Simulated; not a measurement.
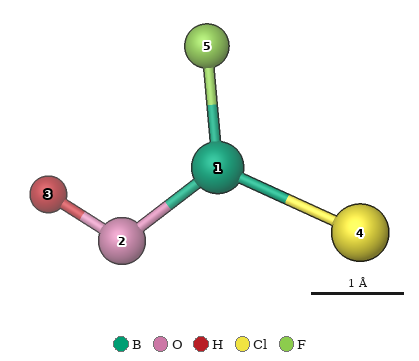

**Figure 1.** The input geometry (ball-and-stick view, seen at a tilt; atoms are numbered from 1 in the order of the input).

Molecular dynamics of BHClOF (part 1 of 3)

The run: molecular dynamics of BHClOF. Method and program: RKS PBE/def2-SVP.

It belongs to a series of runs on one base structure; here: dynamics from the start. Figures and captions count atoms from 1; the log counts them from 0 in places.

**The input**
```yaml
crystal:
  periodic: [false, false, false]
  atoms:
    - { symbol: B, position_ang: [0.011951, -0.035838, 0.013223] }
    - { symbol: O, position_ang: [0.0224, -0.117652, 1.363878] }
    - { symbol: H, position_ang: [-0.880533, -0.160108, 1.731319] }
    - { symbol: Cl, position_ang: [1.539218, 0.051728, -0.862706] }
    - { symbol: F, position_ang: [-1.134837, -0.01953, -0.678615] }
basis:
  gaussian: { orbitals: def2-SVP }
hamiltonian:
  xc: pbe
md:
  timestep: 0.25
  n_steps: 250
  ensemble: nve
  temperature: 100.0
  initial_velocities: maxwell_boltzmann
  seed: 445746
  masses: [{ species: H, mass: 10.0 }]
```

Machine: 2 threads of AMD EPYC (Zen 5), 32 GiB of memory available, shared host.

Launched with:
```bash
dft run input.yaml --threads 2 --pin off --max-ram 3072MiB --backend cpu --events-out ev --progress --plain --runs-dir out
```

**The program's output**
```
Engine: dft, x86_64-unknown-linux-gnu
Functional definition: PBE
  parameter kappa = 0.804
  parameter beta = 0.06672455060314922
  exchange = pbe_x(kappa = kappa, mu = beta*pi^2/3)
  correlation = pbe_c(beta = beta)
698 factors; their error is unknown
mean field evaluation 1: about -17959.6527 eV, gradient 5.3e1 eV
mean field evaluation 2: about -17942.5799 eV, gradient 1.1e2 eV
mean field evaluation 4: about -17964.3629 eV, gradient 6.7e0 eV
mean field evaluation 8: about -17964.4327 eV, gradient 1.4e-1 eV
mean field evaluation 16: about -17964.4008 eV, gradient 2.6e-5 eV
mean field -17964.40084509 eV, -660.1795543486 hartree, gradient 2.6e-5 eV, S^2 0.000000; 0 other end points of the search recorded, 0 dependent functions left out
the calculation of the forces begins
reference -17964.40086925 eV, -660.1795552368 hartree; 20, 20 occupied and 45, 45 virtual orbitals, 698 factors
md step     0: t =     0.00 fs  T =   100.0 K  F+E_penalty+E_count = -17964.40084509 eV  E_kin = 0.038778 eV  conserved = -17964.36206709 eV  (24 SCF iters)
these checks for a lower state are left out or cut short: starts, cluster_reference, orbital_swaps, neighbouring_geometries, increment
698 factors; their error is unknown
mean field -17964.40077158 eV, -660.1795516474 hartree, gradient 6.0e-5 eV, S^2 0.000000; 0 other end points of the search recorded, 0 dependent functions left out
the calculation of the forces begins
reference -17964.40079575 eV, -660.1795525357 hartree; 20, 20 occupied and 45, 45 virtual orbitals, 698 factors
md step     1: t =     0.25 fs  T =    99.8 K  F+E_penalty+E_count = -17964.40077158 eV  E_kin = 0.038704 eV  conserved = -17964.36206712 eV  (19 SCF iters)
[... from here on the SCF iterations and repeated set-up lines of each step are left out, up to the last step ...]
md step     2: t =     0.50 fs  T =    99.3 K  F+E_penalty+E_count = -17964.40055896 eV  E_kin = 0.038492 eV  conserved = -17964.36206709 eV  (19 SCF iters)
md step     3: t =     0.75 fs  T =    98.4 K  F+E_penalty+E_count = -17964.40020878 eV  E_kin = 0.038142 eV  conserved = -17964.36206693 eV  (19 SCF iters)
md step     4: t =     1.00 fs  T =    97.1 K  F+E_penalty+E_count = -17964.39972440 eV  E_kin = 0.037658 eV  conserved = -17964.36206676 eV  (19 SCF iters)
md step     5: t =     1.25 fs  T =    95.5 K  F+E_penalty+E_count = -17964.39911057 eV  E_kin = 0.037044 eV  conserved = -17964.36206640 eV  (19 SCF iters)
md step     6: t =     1.50 fs  T =    93.6 K  F+E_penalty+E_count = -17964.39837393 eV  E_kin = 0.036308 eV  conserved = -17964.36206593 eV  (19 SCF iters)
md step     7: t =     1.75 fs  T =    91.4 K  F+E_penalty+E_count = -17964.39752261 eV  E_kin = 0.035457 eV  conserved = -17964.36206535 eV  (19 SCF iters)
md step     8: t =     2.00 fs  T =    89.0 K  F+E_penalty+E_count = -17964.39656623 eV  E_kin = 0.034502 eV  conserved = -17964.36206470 eV  (19 SCF iters)
md step     9: t =     2.25 fs  T =    86.3 K  F+E_penalty+E_count = -17964.39551574 eV  E_kin = 0.033452 eV  conserved = -17964.36206397 eV  (19 SCF iters)
md step    10: t =     2.50 fs  T =    83.3 K  F+E_penalty+E_count = -17964.39438333 eV  E_kin = 0.032320 eV  conserved = -17964.36206317 eV  (19 SCF iters)
md step    11: t =     2.75 fs  T =    80.3 K  F+E_penalty+E_count = -17964.39318225 eV  E_kin = 0.031120 eV  conserved = -17964.36206232 eV  (19 SCF iters)
md step    12: t =     3.00 fs  T =    77.0 K  F+E_penalty+E_count = -17964.39192660 eV  E_kin = 0.029865 eV  conserved = -17964.36206142 eV  (19 SCF iters)
md step    13: t =     3.25 fs  T =    73.7 K  F+E_penalty+E_count = -17964.39063117 eV  E_kin = 0.028571 eV  conserved = -17964.36206049 eV  (19 SCF iters)
md step    14: t =     3.50 fs  T =    70.3 K  F+E_penalty+E_count = -17964.38931121 eV  E_kin = 0.027252 eV  conserved = -17964.36205954 eV  (19 SCF iters)
md step    15: t =     3.75 fs  T =    66.9 K  F+E_penalty+E_count = -17964.38798216 eV  E_kin = 0.025924 eV  conserved = -17964.36205859 eV  (19 SCF iters)
md step    16: t =     4.00 fs  T =    63.4 K  F+E_penalty+E_count = -17964.38665948 eV  E_kin = 0.024602 eV  conserved = -17964.36205765 eV  (19 SCF iters)
md step    17: t =     4.25 fs  T =    60.1 K  F+E_penalty+E_count = -17964.38535836 eV  E_kin = 0.023302 eV  conserved = -17964.36205674 eV  (18 SCF iters)
md step    18: t =     4.50 fs  T =    56.8 K  F+E_penalty+E_count = -17964.38409348 eV  E_kin = 0.022038 eV  conserved = -17964.36205588 eV  (19 SCF iters)
md step    19: t =     4.75 fs  T =    53.7 K  F+E_penalty+E_count = -17964.38287880 eV  E_kin = 0.020824 eV  conserved = -17964.36205507 eV  (19 SCF iters)
md step    20: t =     5.00 fs  T =    50.7 K  F+E_penalty+E_count = -17964.38172736 eV  E_kin = 0.019673 eV  conserved = -17964.36205433 eV  (19 SCF iters)
md step    21: t =     5.25 fs  T =    48.0 K  F+E_penalty+E_count = -17964.38065099 eV  E_kin = 0.018597 eV  conserved = -17964.36205368 eV  (19 SCF iters)
md step    22: t =     5.50 fs  T =    45.4 K  F+E_penalty+E_count = -17964.37966022 eV  E_kin = 0.017607 eV  conserved = -17964.36205312 eV  (18 SCF iters)
md step    23: t =     5.75 fs  T =    43.1 K  F+E_penalty+E_count = -17964.37876406 eV  E_kin = 0.016711 eV  conserved = -17964.36205266 eV  (18 SCF iters)
md step    24: t =     6.00 fs  T =    41.0 K  F+E_penalty+E_count = -17964.37796988 eV  E_kin = 0.015918 eV  conserved = -17964.36205230 eV  (18 SCF iters)
md step    25: t =     6.25 fs  T =    39.3 K  F+E_penalty+E_count = -17964.37728332 eV  E_kin = 0.015231 eV  conserved = -17964.36205207 eV  (25 SCF iters)
md step    26: t =     6.50 fs  T =    37.8 K  F+E_penalty+E_count = -17964.37670820 eV  E_kin = 0.014656 eV  conserved = -17964.36205195 eV  (18 SCF iters)
md step    27: t =     6.75 fs  T =    36.6 K  F+E_penalty+E_count = -17964.37624649 eV  E_kin = 0.014195 eV  conserved = -17964.36205194 eV  (18 SCF iters)
md step    28: t =     7.00 fs  T =    35.7 K  F+E_penalty+E_count = -17964.37589831 eV  E_kin = 0.013846 eV  conserved = -17964.36205205 eV  (18 SCF iters)
md step    29: t =     7.25 fs  T =    35.1 K  F+E_penalty+E_count = -17964.37566196 eV  E_kin = 0.013610 eV  conserved = -17964.36205226 eV  (19 SCF iters)
md step    30: t =     7.50 fs  T =    34.8 K  F+E_penalty+E_count = -17964.37553401 eV  E_kin = 0.013481 eV  conserved = -17964.36205259 eV  (19 SCF iters)
md step    31: t =     7.75 fs  T =    34.7 K  F+E_penalty+E_count = -17964.37550947 eV  E_kin = 0.013456 eV  conserved = -17964.36205312 eV  (19 SCF iters)
md step    32: t =     8.00 fs  T =    34.9 K  F+E_penalty+E_count = -17964.37558148 eV  E_kin = 0.013528 eV  conserved = -17964.36205363 eV  (19 SCF iters)
md step    33: t =     8.25 fs  T =    35.3 K  F+E_penalty+E_count = -17964.37574218 eV  E_kin = 0.013688 eV  conserved = -17964.36205421 eV  (19 SCF iters)
md step    34: t =     8.50 fs  T =    35.9 K  F+E_penalty+E_count = -17964.37598239 eV  E_kin = 0.013928 eV  conserved = -17964.36205485 eV  (19 SCF iters)
md step    35: t =     8.75 fs  T =    36.7 K  F+E_penalty+E_count = -17964.37629193 eV  E_kin = 0.014236 eV  conserved = -17964.36205554 eV  (19 SCF iters)
md step    36: t =     9.00 fs  T =    37.7 K  F+E_penalty+E_count = -17964.37665985 eV  E_kin = 0.014604 eV  conserved = -17964.36205626 eV  (19 SCF iters)
md step    37: t =     9.25 fs  T =    38.7 K  F+E_penalty+E_count = -17964.37707463 eV  E_kin = 0.015018 eV  conserved = -17964.36205701 eV  (19 SCF iters)
md step    38: t =     9.50 fs  T =    39.9 K  F+E_penalty+E_count = -17964.37752442 eV  E_kin = 0.015467 eV  conserved = -17964.36205776 eV  (19 SCF iters)
md step    39: t =     9.75 fs  T =    41.1 K  F+E_penalty+E_count = -17964.37799722 eV  E_kin = 0.015939 eV  conserved = -17964.36205851 eV  (19 SCF iters)
md step    40: t =    10.00 fs  T =    42.3 K  F+E_penalty+E_count = -17964.37848118 eV  E_kin = 0.016422 eV  conserved = -17964.36205924 eV  (19 SCF iters)
md step    41: t =    10.25 fs  T =    43.6 K  F+E_penalty+E_count = -17964.37896471 eV  E_kin = 0.016905 eV  conserved = -17964.36205994 eV  (19 SCF iters)
md step    42: t =    10.50 fs  T =    44.8 K  F+E_penalty+E_count = -17964.37943678 eV  E_kin = 0.017376 eV  conserved = -17964.36206059 eV  (19 SCF iters)
md step    43: t =    10.75 fs  T =    46.0 K  F+E_penalty+E_count = -17964.37988702 eV  E_kin = 0.017826 eV  conserved = -17964.36206119 eV  (19 SCF iters)
md step    44: t =    11.00 fs  T =    47.0 K  F+E_penalty+E_count = -17964.38030576 eV  E_kin = 0.018244 eV  conserved = -17964.36206156 eV  (19 SCF iters)
md step    45: t =    11.25 fs  T =    48.0 K  F+E_penalty+E_count = -17964.38068483 eV  E_kin = 0.018623 eV  conserved = -17964.36206203 eV  (19 SCF iters)
md step    46: t =    11.50 fs  T =    48.9 K  F+E_penalty+E_count = -17964.38101668 eV  E_kin = 0.018954 eV  conserved = -17964.36206242 eV  (19 SCF iters)
md step    47: t =    11.75 fs  T =    49.6 K  F+E_penalty+E_count = -17964.38129512 eV  E_kin = 0.019232 eV  conserved = -17964.36206273 eV  (19 SCF iters)
md step    48: t =    12.00 fs  T =    50.2 K  F+E_penalty+E_count = -17964.38151525 eV  E_kin = 0.019452 eV  conserved = -17964.36206296 eV  (19 SCF iters)
md step    49: t =    12.25 fs  T =    50.6 K  F+E_penalty+E_count = -17964.38167351 eV  E_kin = 0.019610 eV  conserved = -17964.36206311 eV  (19 SCF iters)
md step    50: t =    12.50 fs  T =    50.8 K  F+E_penalty+E_count = -17964.38176767 eV  E_kin = 0.019705 eV  conserved = -17964.36206317 eV  (19 SCF iters)
md step    51: t =    12.75 fs  T =    50.9 K  F+E_penalty+E_count = -17964.38179685 eV  E_kin = 0.019734 eV  conserved = -17964.36206315 eV  (19 SCF iters)
md step    52: t =    13.00 fs  T =    50.8 K  F+E_penalty+E_count = -17964.38176149 eV  E_kin = 0.019698 eV  conserved = -17964.36206305 eV  (25 SCF iters)
md step    53: t =    13.25 fs  T =    50.5 K  F+E_penalty+E_count = -17964.38166330 eV  E_kin = 0.019600 eV  conserved = -17964.36206287 eV  (19 SCF iters)
md step    54: t =    13.50 fs  T =    50.1 K  F+E_penalty+E_count = -17964.38150519 eV  E_kin = 0.019443 eV  conserved = -17964.36206263 eV  (19 SCF iters)
md step    55: t =    13.75 fs  T =    49.6 K  F+E_penalty+E_count = -17964.38129120 eV  E_kin = 0.019229 eV  conserved = -17964.36206231 eV  (19 SCF iters)
md step    56: t =    14.00 fs  T =    48.9 K  F+E_penalty+E_count = -17964.38102639 eV  E_kin = 0.018964 eV  conserved = -17964.36206195 eV  (19 SCF iters)
md step    57: t =    14.25 fs  T =    48.1 K  F+E_penalty+E_count = -17964.38071674 eV  E_kin = 0.018655 eV  conserved = -17964.36206153 eV  (19 SCF iters)
md step    58: t =    14.50 fs  T =    47.2 K  F+E_penalty+E_count = -17964.38036900 eV  E_kin = 0.018308 eV  conserved = -17964.36206107 eV  (19 SCF iters)
md step    59: t =    14.75 fs  T =    46.2 K  F+E_penalty+E_count = -17964.37999049 eV  E_kin = 0.017930 eV  conserved = -17964.36206045 eV  (19 SCF iters)
md step    60: t =    15.00 fs  T =    45.2 K  F+E_penalty+E_count = -17964.37958939 eV  E_kin = 0.017529 eV  conserved = -17964.36205994 eV  (18 SCF iters)
md step    61: t =    15.25 fs  T =    44.1 K  F+E_penalty+E_count = -17964.37917391 eV  E_kin = 0.017115 eV  conserved = -17964.36205940 eV  (18 SCF iters)
md step    62: t =    15.50 fs  T =    43.0 K  F+E_penalty+E_count = -17964.37875261 eV  E_kin = 0.016694 eV  conserved = -17964.36205887 eV  (18 SCF iters)
md step    63: t =    15.75 fs  T =    42.0 K  F+E_penalty+E_count = -17964.37833416 eV  E_kin = 0.016276 eV  conserved = -17964.36205833 eV  (18 SCF iters)
md step    64: t =    16.00 fs  T =    40.9 K  F+E_penalty+E_count = -17964.37792718 eV  E_kin = 0.015869 eV  conserved = -17964.36205781 eV  (18 SCF iters)
md step    65: t =    16.25 fs  T =    39.9 K  F+E_penalty+E_count = -17964.37754011 eV  E_kin = 0.015483 eV  conserved = -17964.36205730 eV  (19 SCF iters)
md step    66: t =    16.50 fs  T =    39.0 K  F+E_penalty+E_count = -17964.37718107 eV  E_kin = 0.015124 eV  conserved = -17964.36205682 eV  (19 SCF iters)
md step    67: t =    16.75 fs  T =    38.2 K  F+E_penalty+E_count = -17964.37685775 eV  E_kin = 0.014801 eV  conserved = -17964.36205637 eV  (19 SCF iters)
md step    68: t =    17.00 fs  T =    37.4 K  F+E_penalty+E_count = -17964.37657729 eV  E_kin = 0.014521 eV  conserved = -17964.36205597 eV  (19 SCF iters)
md step    69: t =    17.25 fs  T =    36.9 K  F+E_penalty+E_count = -17964.37634618 eV  E_kin = 0.014291 eV  conserved = -17964.36205561 eV  (19 SCF iters)
md step    70: t =    17.50 fs  T =    36.4 K  F+E_penalty+E_count = -17964.37617012 eV  E_kin = 0.014115 eV  conserved = -17964.36205531 eV  (19 SCF iters)
md step    71: t =    17.75 fs  T =    36.1 K  F+E_penalty+E_count = -17964.37605400 eV  E_kin = 0.013999 eV  conserved = -17964.36205506 eV  (19 SCF iters)
md step    72: t =    18.00 fs  T =    36.0 K  F+E_penalty+E_count = -17964.37600181 eV  E_kin = 0.013947 eV  conserved = -17964.36205488 eV  (19 SCF iters)
md step    73: t =    18.25 fs  T =    36.0 K  F+E_penalty+E_count = -17964.37601652 eV  E_kin = 0.013962 eV  conserved = -17964.36205475 eV  (18 SCF iters)
md step    74: t =    18.50 fs  T =    36.2 K  F+E_penalty+E_count = -17964.37610014 eV  E_kin = 0.014045 eV  conserved = -17964.36205469 eV  (19 SCF iters)
md step    75: t =    18.75 fs  T =    36.6 K  F+E_penalty+E_count = -17964.37625360 eV  E_kin = 0.014199 eV  conserved = -17964.36205470 eV  (19 SCF iters)
md step    76: t =    19.00 fs  T =    37.2 K  F+E_penalty+E_count = -17964.37647677 eV  E_kin = 0.014422 eV  conserved = -17964.36205477 eV  (19 SCF iters)
md step    77: t =    19.25 fs  T =    37.9 K  F+E_penalty+E_count = -17964.37676847 eV  E_kin = 0.014714 eV  conserved = -17964.36205492 eV  (19 SCF iters)
md step    78: t =    19.50 fs  T =    38.9 K  F+E_penalty+E_count = -17964.37712643 eV  E_kin = 0.015071 eV  conserved = -17964.36205512 eV  (19 SCF iters)
md step    79: t =    19.75 fs  T =    40.0 K  F+E_penalty+E_count = -17964.37754740 eV  E_kin = 0.015492 eV  conserved = -17964.36205539 eV  (25 SCF iters)
md step    80: t =    20.00 fs  T =    41.2 K  F+E_penalty+E_count = -17964.37802713 eV  E_kin = 0.015971 eV  conserved = -17964.36205576 eV  (19 SCF iters)
md step    81: t =    20.25 fs  T =    42.6 K  F+E_penalty+E_count = -17964.37856036 eV  E_kin = 0.016504 eV  conserved = -17964.36205614 eV  (19 SCF iters)
md step    82: t =    20.50 fs  T =    44.1 K  F+E_penalty+E_count = -17964.37914098 eV  E_kin = 0.017084 eV  conserved = -17964.36205650 eV  (18 SCF iters)
md step    83: t =    20.75 fs  T =    45.7 K  F+E_penalty+E_count = -17964.37976239 eV  E_kin = 0.017705 eV  conserved = -17964.36205711 eV  (18 SCF iters)
md step    84: t =    21.00 fs  T =    47.3 K  F+E_penalty+E_count = -17964.38041670 eV  E_kin = 0.018359 eV  conserved = -17964.36205762 eV  (18 SCF iters)
md step    85: t =    21.25 fs  T =    49.1 K  F+E_penalty+E_count = -17964.38109593 eV  E_kin = 0.019038 eV  conserved = -17964.36205822 eV  (19 SCF iters)
md step    86: t =    21.50 fs  T =    50.9 K  F+E_penalty+E_count = -17964.38179131 eV  E_kin = 0.019733 eV  conserved = -17964.36205879 eV  (19 SCF iters)
md step    87: t =    21.75 fs  T =    52.7 K  F+E_penalty+E_count = -17964.38249386 eV  E_kin = 0.020434 eV  conserved = -17964.36205938 eV  (19 SCF iters)
md step    88: t =    22.00 fs  T =    54.5 K  F+E_penalty+E_count = -17964.38319427 eV  E_kin = 0.021134 eV  conserved = -17964.36205997 eV  (19 SCF iters)
md step    89: t =    22.25 fs  T =    56.3 K  F+E_penalty+E_count = -17964.38388313 eV  E_kin = 0.021823 eV  conserved = -17964.36206057 eV  (19 SCF iters)
md step    90: t =    22.50 fs  T =    58.0 K  F+E_penalty+E_count = -17964.38455102 eV  E_kin = 0.022490 eV  conserved = -17964.36206117 eV  (19 SCF iters)
md step    91: t =    22.75 fs  T =    59.6 K  F+E_penalty+E_count = -17964.38518863 eV  E_kin = 0.023127 eV  conserved = -17964.36206174 eV  (19 SCF iters)
md step    92: t =    23.00 fs  T =    61.2 K  F+E_penalty+E_count = -17964.38578695 eV  E_kin = 0.023725 eV  conserved = -17964.36206230 eV  (19 SCF iters)
md step    93: t =    23.25 fs  T =    62.6 K  F+E_penalty+E_count = -17964.38633734 eV  E_kin = 0.024275 eV  conserved = -17964.36206282 eV  (19 SCF iters)
md step    94: t =    23.50 fs  T =    63.9 K  F+E_penalty+E_count = -17964.38683167 eV  E_kin = 0.024768 eV  conserved = -17964.36206330 eV  (18 SCF iters)
md step    95: t =    23.75 fs  T =    65.0 K  F+E_penalty+E_count = -17964.38726252 eV  E_kin = 0.025199 eV  conserved = -17964.36206379 eV  (19 SCF iters)
md step    96: t =    24.00 fs  T =    65.9 K  F+E_penalty+E_count = -17964.38762305 eV  E_kin = 0.025559 eV  conserved = -17964.36206418 eV  (19 SCF iters)
md step    97: t =    24.25 fs  T =    66.6 K  F+E_penalty+E_count = -17964.38790742 eV  E_kin = 0.025843 eV  conserved = -17964.36206451 eV  (19 SCF iters)
md step    98: t =    24.50 fs  T =    67.2 K  F+E_penalty+E_count = -17964.38811068 eV  E_kin = 0.026046 eV  conserved = -17964.36206478 eV  (19 SCF iters)
md step    99: t =    24.75 fs  T =    67.5 K  F+E_penalty+E_count = -17964.38822891 eV  E_kin = 0.026164 eV  conserved = -17964.36206498 eV  (19 SCF iters)
md step   100: t =    25.00 fs  T =    67.5 K  F+E_penalty+E_count = -17964.38825926 eV  E_kin = 0.026194 eV  conserved = -17964.36206510 eV  (19 SCF iters)
md step   101: t =    25.25 fs  T =    67.4 K  F+E_penalty+E_count = -17964.38820000 eV  E_kin = 0.026135 eV  conserved = -17964.36206516 eV  (19 SCF iters)
md step   102: t =    25.50 fs  T =    67.0 K  F+E_penalty+E_count = -17964.38805060 eV  E_kin = 0.025985 eV  conserved = -17964.36206514 eV  (18 SCF iters)
md step   103: t =    25.75 fs  T =    66.4 K  F+E_penalty+E_count = -17964.38781169 eV  E_kin = 0.025747 eV  conserved = -17964.36206505 eV  (19 SCF iters)
md step   104: t =    26.00 fs  T =    65.6 K  F+E_penalty+E_count = -17964.38748508 eV  E_kin = 0.025420 eV  conserved = -17964.36206488 eV  (19 SCF iters)
md step   105: t =    26.25 fs  T =    64.5 K  F+E_penalty+E_count = -17964.38707375 eV  E_kin = 0.025009 eV  conserved = -17964.36206465 eV  (19 SCF iters)
md step   106: t =    26.50 fs  T =    63.2 K  F+E_penalty+E_count = -17964.38658181 eV  E_kin = 0.024517 eV  conserved = -17964.36206434 eV  (25 SCF iters)
md step   107: t =    26.75 fs  T =    61.8 K  F+E_penalty+E_count = -17964.38601443 eV  E_kin = 0.023950 eV  conserved = -17964.36206397 eV  (19 SCF iters)
md step   108: t =    27.00 fs  T =    60.1 K  F+E_penalty+E_count = -17964.38537780 eV  E_kin = 0.023314 eV  conserved = -17964.36206355 eV  (19 SCF iters)
md step   109: t =    27.25 fs  T =    58.3 K  F+E_penalty+E_count = -17964.38467900 eV  E_kin = 0.022616 eV  conserved = -17964.36206307 eV  (19 SCF iters)
md step   110: t =    27.50 fs  T =    56.4 K  F+E_penalty+E_count = -17964.38392596 eV  E_kin = 0.021863 eV  conserved = -17964.36206254 eV  (19 SCF iters)
md step   111: t =    27.75 fs  T =    54.3 K  F+E_penalty+E_count = -17964.38312729 eV  E_kin = 0.021065 eV  conserved = -17964.36206198 eV  (19 SCF iters)
md step   112: t =    28.00 fs  T =    52.2 K  F+E_penalty+E_count = -17964.38229216 eV  E_kin = 0.020231 eV  conserved = -17964.36206139 eV  (19 SCF iters)
md step   113: t =    28.25 fs  T =    49.9 K  F+E_penalty+E_count = -17964.38143025 eV  E_kin = 0.019369 eV  conserved = -17964.36206080 eV  (19 SCF iters)
md step   114: t =    28.50 fs  T =    47.7 K  F+E_penalty+E_count = -17964.38055142 eV  E_kin = 0.018491 eV  conserved = -17964.36206018 eV  (19 SCF iters)
md step   115: t =    28.75 fs  T =    45.4 K  F+E_penalty+E_count = -17964.37966579 eV  E_kin = 0.017606 eV  conserved = -17964.36205956 eV  (19 SCF iters)
md step   116: t =    29.00 fs  T =    43.1 K  F+E_penalty+E_count = -17964.37878344 eV  E_kin = 0.016724 eV  conserved = -17964.36205894 eV  (19 SCF iters)
md step   117: t =    29.25 fs  T =    40.9 K  F+E_penalty+E_count = -17964.37791430 eV  E_kin = 0.015856 eV  conserved = -17964.36205834 eV  (19 SCF iters)
md step   118: t =    29.50 fs  T =    38.7 K  F+E_penalty+E_count = -17964.37706803 eV  E_kin = 0.015010 eV  conserved = -17964.36205777 eV  (19 SCF iters)
md step   119: t =    29.75 fs  T =    36.6 K  F+E_penalty+E_count = -17964.37625374 eV  E_kin = 0.014197 eV  conserved = -17964.36205714 eV  (19 SCF iters)
md step   120: t =    30.00 fs  T =    34.6 K  F+E_penalty+E_count = -17964.37548030 eV  E_kin = 0.013424 eV  conserved = -17964.36205665 eV  (19 SCF iters)
md step   121: t =    30.25 fs  T =    32.7 K  F+E_penalty+E_count = -17964.37475558 eV  E_kin = 0.012699 eV  conserved = -17964.36205620 eV  (19 SCF iters)
md step   122: t =    30.50 fs  T =    31.0 K  F+E_penalty+E_count = -17964.37408677 eV  E_kin = 0.012031 eV  conserved = -17964.36205581 eV  (19 SCF iters)
```

The PBE/def2-SVP dynamics run behind this (5 atoms in its input) took 54 s of wall time on 2 threads of AMD EPYC 9R45 (Zen 5). The machine was shared with other jobs. The program was a development build.
